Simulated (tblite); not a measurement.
## Run report: C8H12, geometry relaxation

C8H12, computed with GFN2-xTB geometry optimisation, gas phase (tblite 0.8.0).

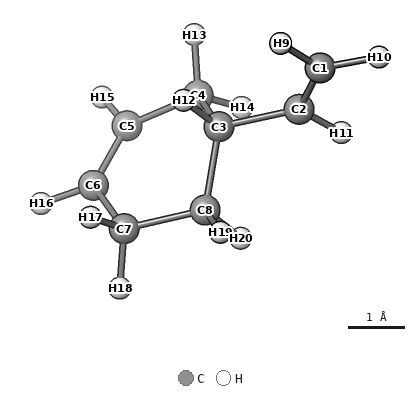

Fig. 1: The starting structure (ball-and-stick view, seen at a tilt; atoms are numbered from 1 in the order of the input). Bond lengths as drawn: C–C 1.32 to 1.53 Å and C–H 1.08 to 1.11 Å.

### The input
```
{"job": {"xc": "GFN2-xTB", "basis": "xTB", "kind": "relax"}, "charge": 0, "multiplicity": 1}
C     -2.929600     0.925200     0.010200
C     -1.995800     0.030600     0.288700
C     -0.501000     0.265400     0.128000
C      0.220300     0.185000     1.471200
C      1.713100     0.074600     1.349000
C      2.320400    -0.202100     0.178200
C      1.582300    -0.471900    -1.096900
C      0.093400    -0.726700    -0.871800
H     -2.687000     1.909900    -0.371900
H     -3.993000     0.694000     0.160100
H     -2.295500    -0.949800     0.678400
H     -0.358400     1.277200    -0.276400
H     -0.025300     1.067400     2.086600
H     -0.121400    -0.693000     2.049900
H      2.305200     0.252900     2.238400
H      3.408600    -0.238200     0.153100
H      1.717700     0.385400    -1.760200
H      2.021700    -1.350900    -1.591900
H     -0.433100    -0.669000    -1.834500
H     -0.047800    -1.755300    -0.501000
```

The first line tells a small driver script what to run in tblite; the rest is the geometry in Å.

Machine: 1 CPU thread, shared host.

Command:
```bash
OMP_NUM_THREADS=1 python <driver script> task.json out
```

### Output
```
step      E/eV     max force
  0    -631.32948    1.585
  1    -631.36148    1.306
  2    -631.38053    0.225
  3    -631.38614    0.196
  4    -631.39223    0.168
  5    -631.39443    0.137
  6    -631.39689    0.125
  7    -631.39869    0.143
  8    -631.40060    0.103
  9    -631.40203    0.096
 10    -631.40297    0.081
 11    -631.40392    0.067
 12    -631.40482    0.070
 13    -631.40553    0.061
 14    -631.40596    0.047
 15    -631.40626    0.044
 16    -631.40655    0.044
 17    -631.40689    0.045
 18    -631.40724    0.053
 19    -631.40758    0.054
 20    -631.40789    0.043
 21    -631.40820    0.047
 22    -631.40852    0.039
 23    -631.40852    0.039
 24    -631.40867    0.031
 25    -631.40891    0.043
 26    -631.40899    0.033
 27    -631.40910    0.042
 28    -631.40925    0.021
 29    -631.40930    0.017
 30    -631.40942    0.035
 31    -631.40953    0.036
 32    -631.40965    0.035
 33    -631.40976    0.024
 34    -631.40992    0.036
 35    -631.41010    0.051
 36    -631.41027    0.041
 37    -631.41043    0.030
 38    -631.41060    0.032
 39    -631.41077    0.041
 40    -631.41090    0.034
 41    -631.41098    0.021
 42    -631.41106    0.021
 43    -631.41115    0.031
 44    -631.41125    0.037
 45    -631.41133    0.024
 46    -631.41138    0.012
 47    -631.41140    0.010
 48    -631.41142    0.009
 49    -631.41143    0.007
 50    -631.41143    0.007
 51    -631.41144    0.008
 52    -631.41145    0.009
 53    -631.41146    0.006
 54    -631.41147    0.005
 55    -631.41147    0.006
 56    -631.41148    0.010
 57    -631.41149    0.012
 58    -631.41151    0.011
 59    -631.41152    0.008
 60    -631.41153    0.007
 61    -631.41153    0.005
 62    -631.41154    0.004
 63    -631.41154    0.005
 64    -631.41155    0.009
 65    -631.41156    0.009
 66    -631.41157    0.009
 67    -631.41157    0.008
 68    -631.41158    0.008
 69    -631.41159    0.009
 70    -631.41160    0.008
 71    -631.41161    0.007
 72    -631.41162    0.007
 73    -631.41163    0.007
 74    -631.41163    0.007
 75    -631.41164    0.005
 76    -631.41164    0.005
 77    -631.41165    0.005
 78    -631.41165    0.006
 79    -631.41165    0.004
```

### Trajectory as extended XYZ (Å, eV, eV/Å), 11 of the 12 frames kept, from step=0 to step=79
```
20
Properties=species:S:1:pos:R:3:forces:R:3 step=0 energy=-631.32948
C    -2.9296    0.9252    0.0102   -0.3280  -0.2050   0.0960
C    -1.9958    0.0306    0.2887    0.2800  -0.0690   0.1430
C    -0.5010    0.2654    0.1280   -0.5840   0.1860  -0.2060
C     0.2203    0.1850    1.4712    0.1140  -0.2120   0.6890
C     1.7131    0.0746    1.3490    0.4230  -0.1160  -1.5230
C     2.3204   -0.2021    0.1782   -0.3910   0.2160   1.3620
C     1.5823   -0.4719   -1.0969    0.1390  -0.1580   0.0950
C     0.0934   -0.7267   -0.8718   -0.0780  -0.4810  -0.0260
H    -2.6870    1.9099   -0.3719   -0.0990  -0.1990   0.0820
H    -3.9930    0.6940    0.1601    0.6270   0.2320  -0.1440
H    -2.2955   -0.9498    0.6784    0.2610   0.3600  -0.1700
H    -0.3584    1.2772   -0.2764   -0.0020  -0.0790   0.0340
H    -0.0253    1.0674    2.0866    0.0220  -0.2080  -0.2070
H    -0.1214   -0.6930    2.0499   -0.0590   0.1750  -0.2060
H     2.3052    0.2529    2.2384   -0.1520  -0.0300  -0.0650
H     3.4086   -0.2382    0.1531   -0.2680  -0.0440  -0.1460
H     1.7177    0.3854   -1.7602    0.0180   0.0350  -0.0870
H     2.0217   -1.3509   -1.5919   -0.0150   0.2280   0.0420
H    -0.4331   -0.6690   -1.8345    0.0340   0.0830   0.2070
H    -0.0478   -1.7553   -0.5010    0.0590   0.2850   0.0300
20
Properties=species:S:1:pos:R:3:forces:R:3 step=7 energy=-631.39869
C    -2.9186    0.9171    0.0151   -0.0510   0.0770  -0.0230
C    -1.9759    0.0381    0.2971   -0.0360  -0.0480  -0.0270
C    -0.5054    0.2714    0.1259   -0.0600   0.0140  -0.0090
C     0.2143    0.1744    1.4757    0.0410   0.0120   0.0220
C     1.6999    0.0845    1.3215    0.0050  -0.0410   0.1370
C     2.3087   -0.2072    0.1879    0.0440   0.0020  -0.0820
C     1.5784   -0.4735   -1.0895    0.0430   0.0040  -0.0070
C     0.0920   -0.7364   -0.8612    0.0080  -0.0100  -0.0280
H    -2.6915    1.8999   -0.3671    0.0440  -0.0150   0.0110
H    -3.9669    0.7042    0.1510    0.0450  -0.0310   0.0100
H    -2.2551   -0.9393    0.6724    0.0660  -0.0050   0.0170
H    -0.3569    1.2768   -0.2762    0.0610   0.0620  -0.0280
H    -0.0259    1.0542    2.0768   -0.0540   0.0110   0.0470
H    -0.1366   -0.6999    2.0352   -0.0240  -0.0150  -0.0490
H     2.2763    0.2530    2.2212   -0.0110   0.0270   0.0220
H     3.3891   -0.2464    0.1354   -0.0290  -0.0070   0.0010
H     1.7164    0.3843   -1.7551   -0.0450   0.0510  -0.0160
H     2.0322   -1.3321   -1.5884    0.0070  -0.0490  -0.0450
H    -0.4353   -0.6634   -1.8142   -0.0580  -0.0510  -0.0050
H    -0.0443   -1.7490   -0.4762    0.0020   0.0130   0.0520
20
Properties=species:S:1:pos:R:3:forces:R:3 step=14 energy=-631.40596
C    -2.9132    0.9180    0.0138   -0.0010   0.0200  -0.0040
C    -1.9663    0.0426    0.2894   -0.0130   0.0030   0.0170
C    -0.4996    0.2840    0.1188    0.0040   0.0020  -0.0030
C     0.2097    0.1748    1.4735    0.0190  -0.0080   0.0120
C     1.6963    0.0797    1.3266    0.0030   0.0160  -0.0060
C     2.3032   -0.2079    0.1879    0.0050   0.0090  -0.0250
C     1.5753   -0.4716   -1.0945   -0.0070   0.0080   0.0020
C     0.0909   -0.7370   -0.8588    0.0050  -0.0270   0.0090
H    -2.6766    1.8984   -0.3642   -0.0170   0.0390  -0.0210
H    -3.9583    0.6993    0.1523   -0.0050  -0.0020   0.0030
H    -2.2224   -0.9365    0.6734   -0.0240  -0.0250  -0.0050
H    -0.3371    1.2883   -0.2831    0.0070   0.0220  -0.0170
H    -0.0429    1.0422    2.0895    0.0000  -0.0020   0.0010
H    -0.1530   -0.7090    2.0099    0.0100  -0.0240  -0.0080
H     2.2687    0.2594    2.2275    0.0020  -0.0200  -0.0210
H     3.3828   -0.2510    0.1322   -0.0100   0.0040   0.0230
H     1.6986    0.3933   -1.7553    0.0050   0.0130   0.0100
H     2.0319   -1.3266   -1.6016   -0.0180   0.0170   0.0010
H    -0.4544   -0.6909   -1.8047    0.0210  -0.0210   0.0070
H    -0.0387   -1.7388   -0.4453    0.0110  -0.0240   0.0260
20
Properties=species:S:1:pos:R:3:forces:R:3 step=21 energy=-631.40820
C    -2.9129    0.9273    0.0119   -0.0090  -0.0090  -0.0050
C    -1.9672    0.0507    0.2880    0.0110   0.0030  -0.0180
C    -0.5000    0.2865    0.1172    0.0330  -0.0130  -0.0120
C     0.2093    0.1726    1.4716    0.0150  -0.0140   0.0160
C     1.6957    0.0821    1.3239    0.0080   0.0000  -0.0040
C     2.3029   -0.2032    0.1850    0.0100  -0.0180  -0.0010
C     1.5725   -0.4656   -1.0954   -0.0030  -0.0050   0.0020
C     0.0920   -0.7445   -0.8492    0.0180  -0.0140  -0.0150
H    -2.6839    1.9082   -0.3698    0.0070   0.0260  -0.0010
H    -3.9554    0.7019    0.1528   -0.0450   0.0130  -0.0010
H    -2.2255   -0.9310    0.6657   -0.0240   0.0050   0.0080
H    -0.3290    1.2881   -0.2899   -0.0150   0.0000   0.0010
H    -0.0482    1.0317    2.0968   -0.0010  -0.0070   0.0010
H    -0.1473   -0.7221    1.9940   -0.0020  -0.0030   0.0200
H     2.2733    0.2516    2.2228   -0.0200   0.0080   0.0090
H     3.3823   -0.2493    0.1392    0.0070   0.0040  -0.0280
H     1.6881    0.4051   -1.7510   -0.0180  -0.0130   0.0040
H     2.0258   -1.3172   -1.6109    0.0190   0.0280   0.0060
H    -0.4520   -0.7203   -1.7963   -0.0130  -0.0060   0.0140
H    -0.0256   -1.7422   -0.4190    0.0210   0.0170   0.0030
20
Properties=species:S:1:pos:R:3:forces:R:3 step=28 energy=-631.40925
C    -2.9145    0.9293    0.0093   -0.0020   0.0150   0.0030
C    -1.9687    0.0521    0.2851   -0.0030  -0.0030   0.0050
C    -0.4994    0.2847    0.1168   -0.0020  -0.0170   0.0010
C     0.2101    0.1690    1.4717    0.0020   0.0000   0.0070
C     1.6974    0.0811    1.3238    0.0030  -0.0120  -0.0140
C     2.3049   -0.2043    0.1846   -0.0110   0.0170   0.0070
C     1.5728   -0.4650   -1.0956    0.0010   0.0040  -0.0030
C     0.0937   -0.7475   -0.8482    0.0070  -0.0110   0.0000
H    -2.6846    1.9118   -0.3691    0.0060   0.0100  -0.0070
H    -3.9589    0.7076    0.1512    0.0010   0.0040  -0.0060
H    -2.2318   -0.9275    0.6653   -0.0050  -0.0020  -0.0030
H    -0.3294    1.2870   -0.2901    0.0000  -0.0160   0.0070
H    -0.0480    1.0274    2.0973    0.0020   0.0080   0.0020
H    -0.1464   -0.7244    1.9971    0.0040  -0.0030  -0.0070
H     2.2705    0.2529    2.2252   -0.0010  -0.0020  -0.0090
H     3.3844   -0.2479    0.1323   -0.0050   0.0060   0.0010
H     1.6825    0.4065   -1.7502   -0.0020   0.0100   0.0040
H     2.0326   -1.3114   -1.6132   -0.0030   0.0040  -0.0010
H    -0.4548   -0.7276   -1.7928    0.0050  -0.0120   0.0070
H    -0.0176   -1.7432   -0.4133    0.0020  -0.0030   0.0040
20
Properties=species:S:1:pos:R:3:forces:R:3 step=43 energy=-631.41115
C    -2.9037    0.9465    0.0029    0.0040   0.0000   0.0020
C    -1.9762    0.0502    0.2826    0.0050  -0.0030   0.0080
C    -0.5026    0.2640    0.1216   -0.0130   0.0040  -0.0060
C     0.2083    0.1566    1.4769   -0.0120  -0.0060  -0.0040
C     1.6956    0.0775    1.3228    0.0030   0.0110  -0.0260
C     2.3019   -0.1891    0.1782   -0.0160   0.0020   0.0270
C     1.5667   -0.4537   -1.0992   -0.0080   0.0000   0.0000
C     0.0969   -0.7696   -0.8382   -0.0090  -0.0040   0.0090
H    -2.6518    1.9258   -0.3722   -0.0030  -0.0160   0.0040
H    -3.9539    0.7443    0.1360    0.0220   0.0090  -0.0050
H    -2.2607   -0.9252    0.6588    0.0130   0.0050  -0.0050
H    -0.3264    1.2630   -0.2897    0.0060   0.0090   0.0010
H    -0.0518    1.0178    2.0987    0.0050  -0.0080  -0.0030
H    -0.1418   -0.7359    2.0076   -0.0050  -0.0090  -0.0050
H     2.2727    0.2484    2.2218   -0.0070   0.0030   0.0020
H     3.3816   -0.2170    0.1241    0.0040  -0.0060  -0.0130
H     1.6492    0.4272   -1.7451    0.0030   0.0030  -0.0060
H     2.0381   -1.2851   -1.6298    0.0110   0.0050   0.0020
H    -0.4592   -0.7723   -1.7785    0.0010   0.0010   0.0120
H     0.0120   -1.7628   -0.3920   -0.0020  -0.0020   0.0070
20
Properties=species:S:1:pos:R:3:forces:R:3 step=50 energy=-631.41143
C    -2.8993    0.9491    0.0020   -0.0020   0.0020   0.0000
C    -1.9754    0.0498    0.2826   -0.0020   0.0000  -0.0040
C    -0.5026    0.2622    0.1216   -0.0020   0.0020   0.0020
C     0.2066    0.1537    1.4769    0.0010  -0.0010   0.0030
C     1.6939    0.0791    1.3221    0.0040   0.0000  -0.0030
C     2.2999   -0.1858    0.1773   -0.0010  -0.0010   0.0020
C     1.5641   -0.4516   -1.0996   -0.0020  -0.0010  -0.0040
C     0.0967   -0.7739   -0.8350   -0.0040   0.0010   0.0000
H    -2.6421    1.9267   -0.3728   -0.0010   0.0000   0.0010
H    -3.9501    0.7527    0.1330    0.0010  -0.0010   0.0000
H    -2.2600   -0.9259    0.6569   -0.0010   0.0030   0.0010
H    -0.3241    1.2608   -0.2900    0.0020   0.0020   0.0000
H    -0.0550    1.0130    2.1003   -0.0010  -0.0010   0.0030
H    -0.1422   -0.7408    2.0051    0.0000  -0.0060  -0.0030
H     2.2698    0.2496    2.2217    0.0020   0.0060   0.0020
H     3.3795   -0.2128    0.1197    0.0030   0.0000   0.0020
H     1.6410    0.4306   -1.7446    0.0010   0.0040  -0.0020
H     2.0405   -1.2787   -1.6324    0.0020  -0.0050   0.0020
H    -0.4623   -0.7817   -1.7731    0.0000  -0.0030  -0.0030
H     0.0160   -1.7653   -0.3840    0.0020   0.0000   0.0010
20
Properties=species:S:1:pos:R:3:forces:R:3 step=57 energy=-631.41149
C    -2.8993    0.9506    0.0016    0.0020  -0.0010   0.0000
C    -1.9757    0.0510    0.2820    0.0010   0.0000  -0.0010
C    -0.5029    0.2623    0.1214    0.0050   0.0030   0.0060
C     0.2063    0.1519    1.4770    0.0050   0.0000  -0.0010
C     1.6940    0.0805    1.3218   -0.0030   0.0000   0.0050
C     2.2999   -0.1854    0.1771    0.0030   0.0040  -0.0110
C     1.5639   -0.4516   -1.1001   -0.0010  -0.0030   0.0030
C     0.0965   -0.7744   -0.8348   -0.0010   0.0020   0.0050
H    -2.6417    1.9281   -0.3724   -0.0010   0.0060  -0.0030
H    -3.9500    0.7538    0.1321   -0.0040   0.0010   0.0010
H    -2.2610   -0.9242    0.6568   -0.0010  -0.0040   0.0000
H    -0.3229    1.2612   -0.2891    0.0000  -0.0010  -0.0020
H    -0.0565    1.0089    2.1032   -0.0040  -0.0060  -0.0020
H    -0.1412   -0.7454    2.0017    0.0040   0.0020  -0.0020
H     2.2703    0.2541    2.2208   -0.0040  -0.0010  -0.0040
H     3.3796   -0.2117    0.1194   -0.0040   0.0030   0.0010
H     1.6406    0.4306   -1.7455    0.0030  -0.0070   0.0040
H     2.0405   -1.2794   -1.6317    0.0000   0.0010  -0.0010
H    -0.4631   -0.7853   -1.7726    0.0030   0.0030   0.0000
H     0.0175   -1.7649   -0.3816   -0.0010  -0.0020   0.0000
20
Properties=species:S:1:pos:R:3:forces:R:3 step=64 energy=-631.41155
C    -2.8993    0.9525    0.0011    0.0020  -0.0010   0.0020
C    -1.9761    0.0524    0.2817    0.0020   0.0010  -0.0010
C    -0.5028    0.2625    0.1220    0.0050  -0.0020   0.0010
C     0.2064    0.1498    1.4771    0.0000  -0.0010   0.0010
C     1.6943    0.0822    1.3211   -0.0050   0.0040   0.0060
C     2.3000   -0.1836    0.1764    0.0030  -0.0030  -0.0020
C     1.5637   -0.4529   -1.0998    0.0030   0.0020   0.0020
C     0.0963   -0.7750   -0.8334    0.0030   0.0010  -0.0030
H    -2.6423    1.9304   -0.3726    0.0030   0.0020  -0.0020
H    -3.9500    0.7557    0.1316   -0.0030   0.0000   0.0000
H    -2.2623   -0.9228    0.6560    0.0000  -0.0010   0.0000
H    -0.3217    1.2613   -0.2886    0.0000  -0.0030   0.0020
H    -0.0597    1.0032    2.1065    0.0020   0.0010   0.0000
H    -0.1381   -0.7505    1.9984    0.0000  -0.0010   0.0000
H     2.2704    0.2584    2.2197   -0.0010  -0.0010  -0.0020
H     3.3797   -0.2082    0.1185   -0.0010   0.0040  -0.0020
H     1.6408    0.4283   -1.7462   -0.0020  -0.0010  -0.0030
H     2.0403   -1.2810   -1.6312   -0.0020  -0.0010   0.0050
H    -0.4628   -0.7865   -1.7714   -0.0030   0.0000  -0.0020
H     0.0180   -1.7653   -0.3794   -0.0050   0.0000  -0.0020
20
Properties=species:S:1:pos:R:3:forces:R:3 step=71 energy=-631.41161
C    -2.8982    0.9547    0.0009   -0.0010   0.0000  -0.0030
C    -1.9760    0.0534    0.2810   -0.0020   0.0000   0.0070
C    -0.5023    0.2613    0.1230   -0.0040  -0.0010  -0.0060
C     0.2065    0.1462    1.4779   -0.0040   0.0000  -0.0010
C     1.6944    0.0852    1.3212    0.0010  -0.0050  -0.0020
C     2.2997   -0.1798    0.1760   -0.0030   0.0030   0.0030
C     1.5633   -0.4545   -1.0988    0.0000  -0.0010  -0.0030
C     0.0956   -0.7757   -0.8334    0.0000  -0.0040  -0.0020
H    -2.6403    1.9323   -0.3735    0.0030  -0.0010   0.0040
H    -3.9493    0.7590    0.1313    0.0040   0.0010  -0.0020
H    -2.2640   -0.9217    0.6545    0.0010  -0.0010   0.0020
H    -0.3192    1.2600   -0.2864   -0.0010   0.0050   0.0010
H    -0.0626    0.9964    2.1102   -0.0010   0.0020   0.0020
H    -0.1343   -0.7575    1.9955   -0.0030  -0.0010   0.0030
H     2.2705    0.2639    2.2190    0.0030   0.0040   0.0010
H     3.3793   -0.1987    0.1159    0.0010   0.0010   0.0000
H     1.6403    0.4236   -1.7494    0.0020   0.0000  -0.0030
H     2.0405   -1.2851   -1.6256    0.0000  -0.0020  -0.0020
H    -0.4635   -0.7861   -1.7715    0.0010   0.0050   0.0000
H     0.0145   -1.7662   -0.3806    0.0030  -0.0040   0.0010
20
Properties=species:S:1:pos:R:3:forces:R:3 step=79 energy=-631.41165
C    -2.8968    0.9562    0.0006    0.0000   0.0010   0.0010
C    -1.9762    0.0536    0.2817   -0.0020  -0.0020   0.0000
C    -0.5024    0.2602    0.1239   -0.0030   0.0000  -0.0020
C     0.2058    0.1431    1.4790   -0.0010   0.0000  -0.0010
C     1.6938    0.0865    1.3211    0.0020   0.0000  -0.0030
C     2.2988   -0.1765    0.1753    0.0000   0.0010   0.0010
C     1.5632   -0.4563   -1.0989    0.0000   0.0000  -0.0010
C     0.0951   -0.7763   -0.8336    0.0000   0.0000  -0.0010
H    -2.6365    1.9336   -0.3725    0.0000  -0.0020   0.0010
H    -3.9484    0.7622    0.1298    0.0020   0.0010  -0.0010
H    -2.2653   -0.9212    0.6550   -0.0010  -0.0010   0.0000
H    -0.3185    1.2594   -0.2839    0.0010   0.0010   0.0000
H    -0.0652    0.9912    2.1133   -0.0010   0.0000   0.0010
H    -0.1338   -0.7626    1.9941    0.0010   0.0000   0.0010
H     2.2709    0.2698    2.2175    0.0000   0.0010   0.0020
H     3.3785   -0.1903    0.1142    0.0020   0.0000   0.0000
H     1.6412    0.4190   -1.7533    0.0020   0.0000   0.0010
H     2.0407   -1.2892   -1.6218   -0.0010   0.0000   0.0000
H    -0.4636   -0.7841   -1.7720   -0.0010   0.0000   0.0020
H     0.0134   -1.7676   -0.3823    0.0000   0.0020  -0.0010
```

### Summary

| quantity | value |
| --- | --- |
| outcome | converged |
| total energy | −631.4117 eV |
| wall time | 0.6 s |
| peak memory | 0.18 GiB |

Hardware: one thread of Intel Xeon at 2.7 GHz. The machine was shared with other jobs.
